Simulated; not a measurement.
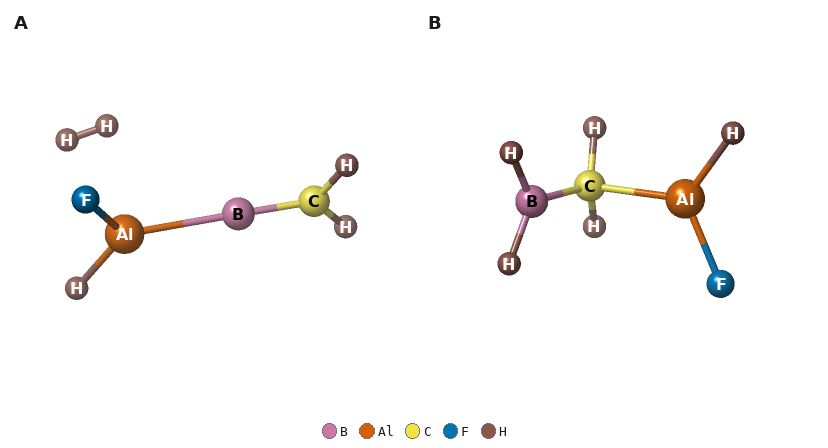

2 stationary structures of one formula. Geometries: PBE0-D4/def2-TZVP. Electronic energies: RHF-CCSD(T) (frozen core)/def2-TZVPP, without zero-point energy. No frequency run is at hand to confirm each as a minimum. Each is one conformer, not always the lowest.

Question: Which structure is the most stable?

Answer: B is lowest; A lies 2.392 eV above it.

Give E(B) − E(A) in eV at these levels too: r2SCAN-D4/def2-TZVPP; ωB97M-V/def2-TZVPP; PBE-D4/def2-TZVPP; PBE0-D4/def2-TZVPP; RHF-CCSD(T) (frozen core)/def2-TZVPP; B3LYP-D4/def2-TZVPP; PBE0-D4/def2-TZVP.

```json
{"level": "r2SCAN-D4/def2-TZVPP", "E(B) − E(A) (eV)": "−2.429"}
{"level": "ωB97M-V/def2-TZVPP", "E(B) − E(A) (eV)": "−2.460"}
{"level": "PBE-D4/def2-TZVPP", "E(B) − E(A) (eV)": "−2.335"}
{"level": "PBE0-D4/def2-TZVPP", "E(B) − E(A) (eV)": "−2.487"}
{"level": "RHF-CCSD(T) (frozen core)/def2-TZVPP", "E(B) − E(A) (eV)": "−2.392"}
{"level": "B3LYP-D4/def2-TZVPP", "E(B) − E(A) (eV)": "−2.355"}
{"level": "PBE0-D4/def2-TZVP", "E(B) − E(A) (eV)": "−2.489"}
```

Timing: 14 timed runs behind this (inputs of 9 atoms) needed 1.9 to 83 s of wall time each (median 4.3 s), on 2 threads of Arm Neoverse V2. The hosts were shared with other jobs. The program was a development build.
